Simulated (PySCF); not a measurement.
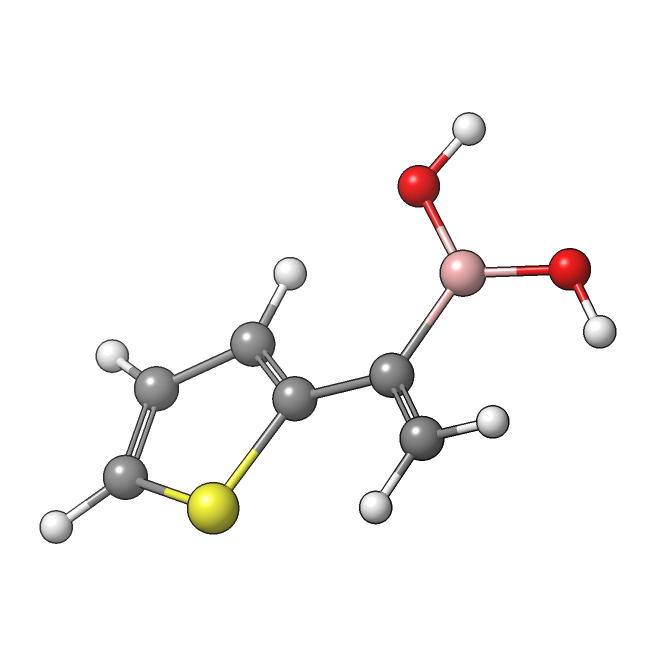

Double and triple bonds are drawn as two and three sticks. Colours: carbon grey, boron pink, oxygen red, sulfur yellow, hydrogen white.

Computed geometry: GFN2-xTB optimisation. No frequency run is at hand to confirm it as a minimum.

**Count the atoms of each element.**

C₆H₇BO₂S, 17 atoms: 6 carbon, 7 hydrogen, 1 boron, 2 oxygen and 1 sulfur.

**Which point group does it belong to?**

C1.

More results for the same structure follow; atom numbers are the same in all pictures, views and colours differ.

## Geometry

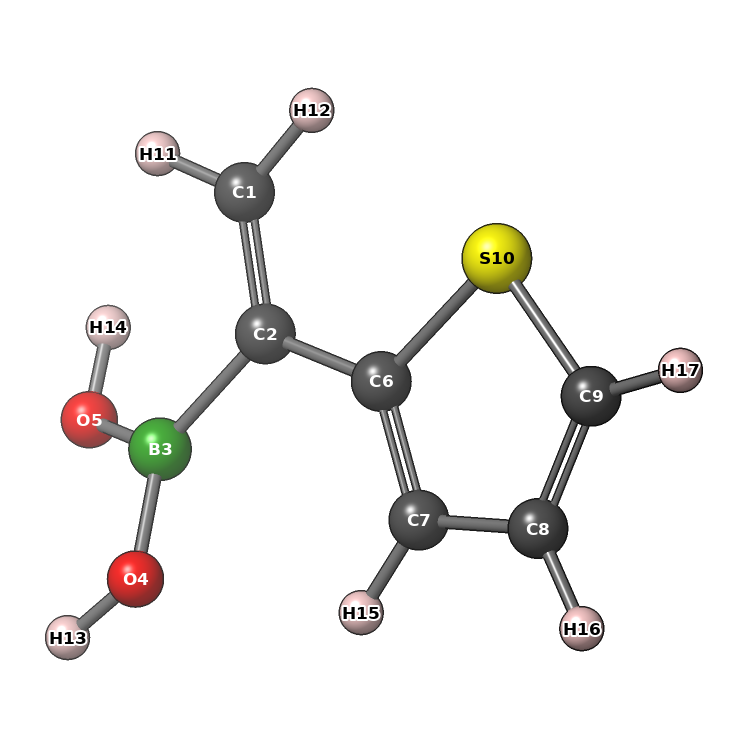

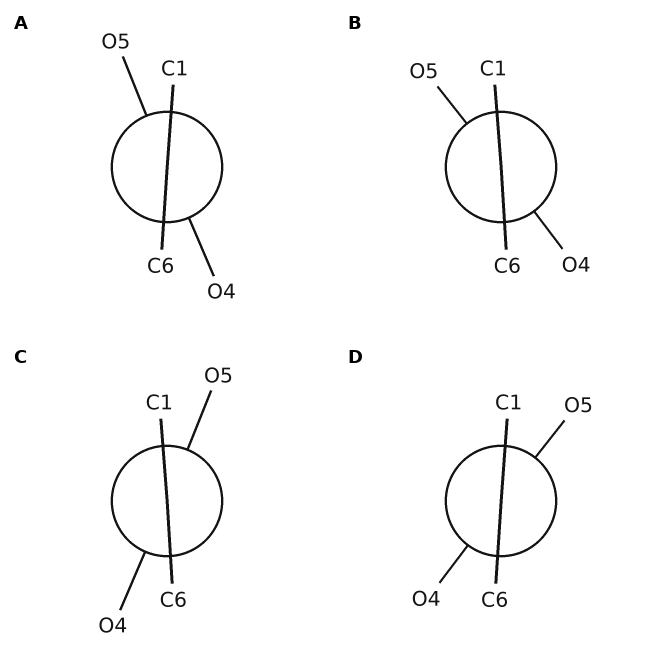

Distant atoms are faded towards the background colour. Bonds that would overlap in a projection are set slightly apart. No frequency run is at hand to confirm it as a minimum.

**Which Newman projection shows the view along C2–B3, with C2 in front?**

C. The torsion angle C1–C2–B3–O4 is −153°, antiperiplanar (anti).

## NMR shielding

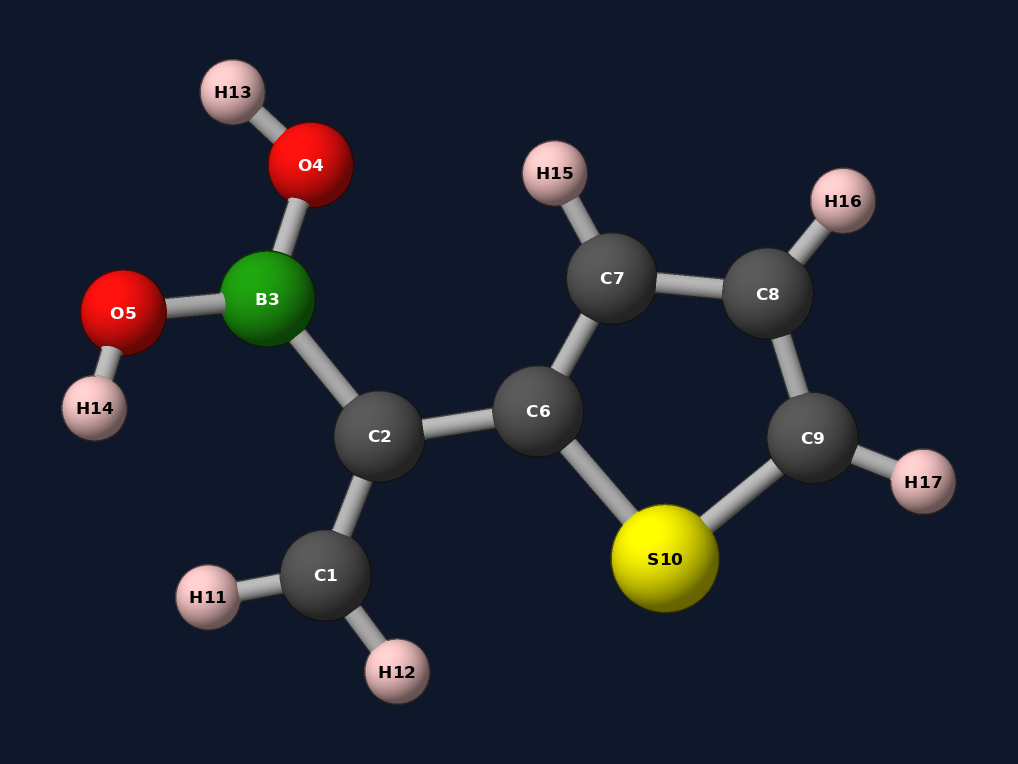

No frequency run is at hand to confirm it as a minimum. Properties computed with GIAO PBE0/pcSseg-1 NMR shielding, non-relativistic, gas phase (PySCF 2.14.0). Principal shieldings σ11 ≤ σ22 ≤ σ33, span Ω = σ33 − σ11, skew κ = 3(σiso − σ22)/Ω.

Give the shielding tensors of the B atoms.

| atom | σ11 | σ22 | σ33 | σiso | Ω | κ |
| --- | --- | --- | --- | --- | --- | --- |
| B3 | 61.3 | 70.1 | 93.9 | 75.1 | 32.6 | 0.46 |

Shieldings and span in ppm.

## Ring current

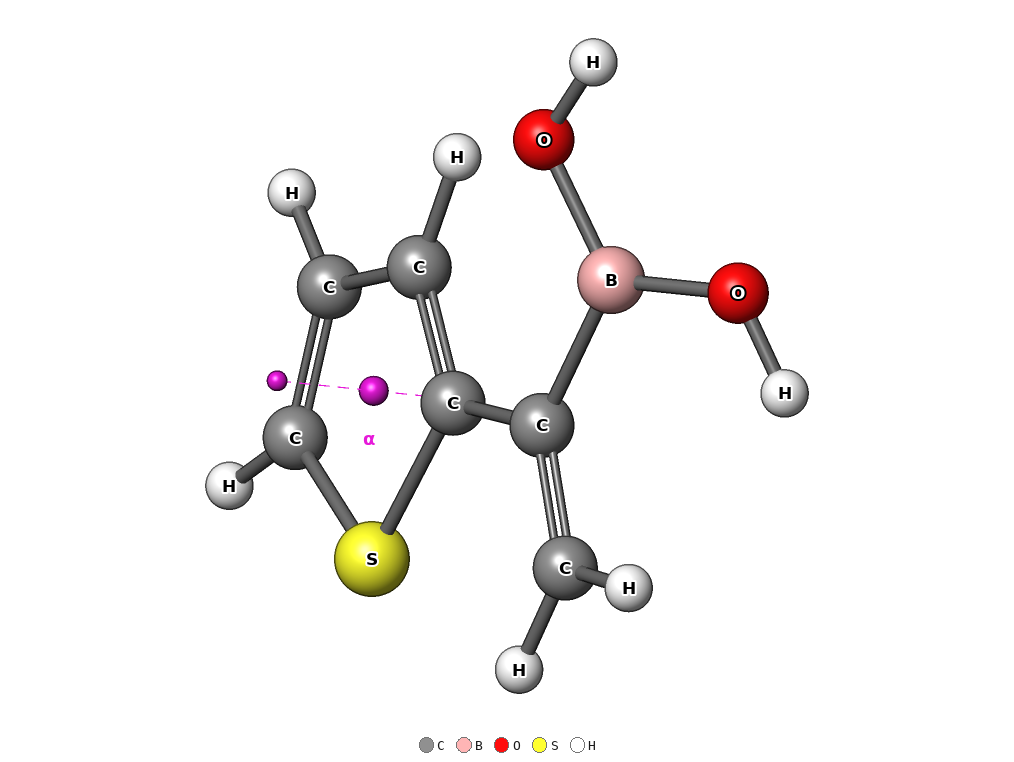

The small points mark where nucleus-independent chemical shifts (NICS) were computed: at the centre of each lettered ring and 1 Å above and below it. No frequency run is at hand to confirm it as a minimum. Method: GIAO PBE0/pcSseg-1 NMR shielding, non-relativistic, gas phase (PySCF 2.14.0).

Give NICS(0), NICS(1) and the out-of-plane component NICS(1)zz for each ring (means of the two sides).

```
ring  members  NICS(0)  NICS(1)  NICS(1)zz
   α      C4S    −10.5     −9.8      −21.9
```

Values in ppm.

**What do the values say about the ring currents?**

Ring α: diatropic, as in an aromatic ring. NICS is one index among several.

## Quadrupole coupling

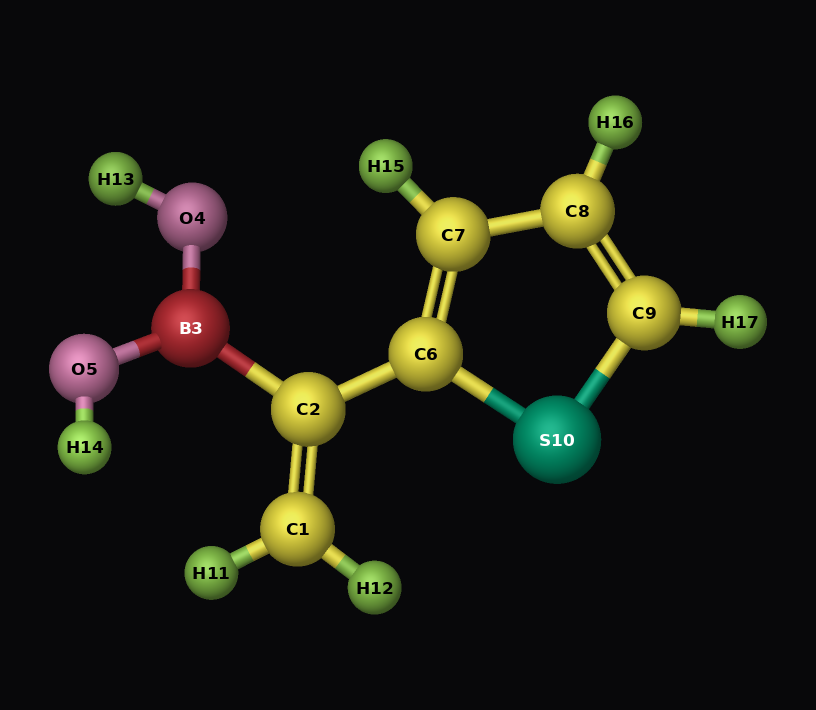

No frequency run is at hand to confirm it as a minimum. Electric field gradients from the ground-state density, PBE0/pcSseg-1 (PySCF 2.14.0), non-relativistic apart from any core potentials.

Give the largest field-gradient component, the quadrupole coupling constant and the asymmetry for 11B at B3 (Q = 40.59 mb), 17O at O4 (Q = −25.6 mb), 17O at O5 (Q = −25.6 mb), 33S at S10 (Q = −67.81 mb), 2H at H11 (Q = 2.86 mb), 2H at H12 (Q = 2.86 mb).

```
atom  V_zz (a.u.)  e²qQ/h (MHz)     η
  B3        0.342          3.26  0.29
  O4        1.393         −8.38  0.12
  O5        1.387         −8.34  0.20
 S10        1.845         −29.4  0.64
 H11        0.337         0.227  0.07
 H12        0.330         0.222  0.08
```

## Electronic properties

No frequency run is at hand to confirm it as a minimum. Level of theory: PBE0/pcSseg-1, gas phase (PySCF 2.14.0).

What does the calculation give?

- dipole moment: 1.12 D
- HOMO energy (Kohn–Sham orbital): −6.26 eV
- LUMO energy (Kohn–Sham orbital): −1.37 eV
- HOMO–LUMO gap: 4.89 eV

The geometry is semi-empirical. Around B such bond lengths and angles can be off by a tenth of an ångström or more and by several degrees, and values that hang on the shape move with them.

Cost: the PBE0/pcSseg-1 NMR shielding run behind this (17 atoms in its input) took 34 s (wall time) on one thread (processor not recorded).
